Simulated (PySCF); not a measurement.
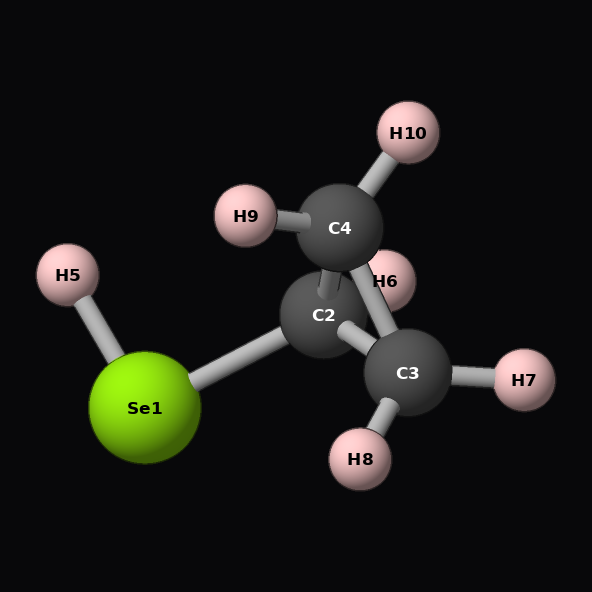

The questions are on Hirshfeld charges. The geometry was computed by an optimisation with PBE0-D3(BJ)/def2-SVP. No frequency run is at hand to confirm it as a minimum. Method: PBE0/pcSseg-1 in acetone (IEF-PCM) (PySCF 2.14.0).

List the Hirshfeld charges.

```
atom  value (e)
 Se1      −0.04
  C2      −0.07
  C3      −0.09
  C4      −0.09
  H5       0.03
  H6       0.05
  H7       0.06
  H8       0.05
  H9       0.04
 H10       0.06
```

Run time: the PBE0/pcSseg-1 NMR shielding run behind this (10 atoms in its input) took 25 s on one thread (processor not recorded).
